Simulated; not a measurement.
# NiRuC4N4: from a guess to a relaxed structure

Where does this trial cell of NiRuC4N4 go when cell and atoms are let free?

Method: DFT PBE, scalar-relativistic, plane waves, PAW.

## 1. Starting point

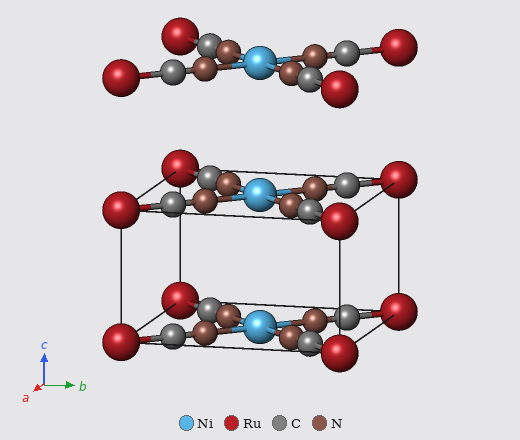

Start, viewed slightly off an axis; nickel blue, ruthenium red, carbon grey, nitrogen brown. 1×1×2 cells are drawn. Atoms on the faces are drawn again on the opposite ones.

Structure file:

```cif
data_structure
_symmetry_space_group_name_H-M 'P 1'
_symmetry_Int_Tables_number 1
_cell_length_a 7.1750
_cell_length_b 7.1750
_cell_length_c 4.2631
_cell_angle_alpha 90.000
_cell_angle_beta 90.000
_cell_angle_gamma 90.000
_cell_volume 219.47
loop_
_atom_site_label
_atom_site_type_symbol
_atom_site_fract_x
_atom_site_fract_y
_atom_site_fract_z
_atom_site_occupancy
Ni1 Ni 0.50000 0.50000 0.00000 1
Ru1 Ru 0.00000 0.00000 0.00000 1
C1 C 0.18685 0.81315 0.00000 1
C2 C 0.81315 0.18685 0.00000 1
C3 C 0.18685 0.18685 0.00000 1
C4 C 0.81315 0.81315 0.00000 1
N1 N 0.30216 0.69784 0.00000 1
N2 N 0.69784 0.30216 0.00000 1
N3 N 0.30216 0.30216 0.00000 1
N4 N 0.69784 0.69784 0.00000 1
```

A structure generator made this guess: stacked square cyanide-bridged sheets (P4/mmm, No. 123). Lengths come from tabulated atomic sizes and are only a guess.

## 2. The guess as it stands, on a coarse mesh

input.yaml

```yaml
crystal:
  lattice:
    - [7.17501251, 0.0, 0.0]
    - [0.0, 7.17501251, 0.0]
    - [0.0, 0.0, 4.26308361]
  atoms:
    - { symbol: Ni, position: [0.5, 0.5, 0.0], spin: 2.0 }
    - { symbol: Ru, position: [0.0, 0.0, 0.0], spin: 1.0 }
    - { symbol: C, position: [0.18685326, 0.81314674, 0.0] }
    - { symbol: C, position: [0.81314674, 0.18685326, 0.0] }
    - { symbol: C, position: [0.18685326, 0.18685326, 0.0] }
    - { symbol: C, position: [0.81314674, 0.81314674, 0.0] }
    - { symbol: "N", position: [0.30215827, 0.69784173, 0.0] }
    - { symbol: "N", position: [0.69784173, 0.30215827, 0.0] }
    - { symbol: "N", position: [0.30215827, 0.30215827, 0.0] }
    - { symbol: "N", position: [0.69784173, 0.69784173, 0.0] }
basis:
  ecutwfc: 420
kpoints:
  mp_grid: { grid: [4, 4, 4] }
hamiltonian:
  xc: pbe
scf:
  occupations: { method: gaussian, width: 0.1 }
  lower_state_search: "off"
output:
  forces: true
  stress: true
  eigenvalues: true
  populations: true
magnetization:
  spin_polarized: true
```

Launch:

```bash
$ dft run input.yaml --threads 1 --pin off --max-ram 2560MiB --backend cpu --events-out ev --progress --plain --runs-dir out
```

What it wrote (excerpt; [...] marks lines left out):

```text
[...]
SCF converged after 27 iterations
Magnetization: 2.0004 μB (36.0002 up, 33.9998 down)
Absolute magnetization: 2.2057 μB (∫|ρ↑−ρ↓|, with the PAW one-centre terms)
Spin contamination: 0.0080 ħ² per cell (⟨S²⟩ above its minimum at these occupations)
[...]
Free energy (F): -14251.526179 eV
[...]
E sigma→0 (E₀):  -14251.513065 eV
Entropy (-TS):   -0.026227 eV (-2.623 meV/atom)
Fermi energy:    0.213154 eV
[...]
--- Forces (eV/Å), atoms counted from 1 ---
  atom   1  Ni     0.00000000    -0.00000000    -0.00000000
  atom   2  Ru    -0.00000000     0.00000000     0.00000000
  atom   3  C      1.62411832    -1.62411832    -0.00000000
[...]
  atom   8  N     -1.83580893     1.83580893     0.00000000
[...]
--- Stress (GPa, compression-positive) ---
        2.347101      -0.000000       0.000000
       -0.000000       2.347101       0.000000
        0.000000       0.000000       0.039764
  P = ⅓ Tr σ = 1.5780 GPa (15.780 kbar)
--- Band table (eV; the first three rows and the last of 36) ---
[...]
--- Löwdin populations: 10 sites ---
  site symbol       q [e]    m [muB]
     0     Ni     17.0715     0.2076
     1     Ru     15.3233     1.6158
     2      C      4.0340    -0.0229
     3      C      4.0340    -0.0229
     4      C      4.0340    -0.0229
     5      C      4.0340    -0.0229
     6      N      5.2395     0.0667
     7      N      5.2395     0.0667
     8      N      5.2395     0.0667
     9      N      5.2395     0.0667
  spilling = 0.007302 (of n_electrons = 70.000000)
```

Wall time 52 s (1 thread of Arm Neoverse V2, shared host); peak memory 0.63 GiB.

Site by site:

```csv
atom,moment in the atom's sphere (μB),Löwdin electrons
Ni1,0.21,17.07
Ru2,0.87,15.32
C3,-0.01,4.03
C4,-0.01,4.03
C5,-0.01,4.03
C6,-0.01,4.03
N7,0.02,5.24
N8,0.02,5.24
N9,0.02,5.24
N10,0.02,5.24
```

The Löwdin counts miss 0.51 of the 70 electrons, which the atomic orbitals do not span, so they are no charges.

The probe gives pressure 1.6 GPa, largest force 2.60 eV/Å, gap on this mesh none (metal). A cheap, loose relaxation comes first.

[end of part 1 of 3]
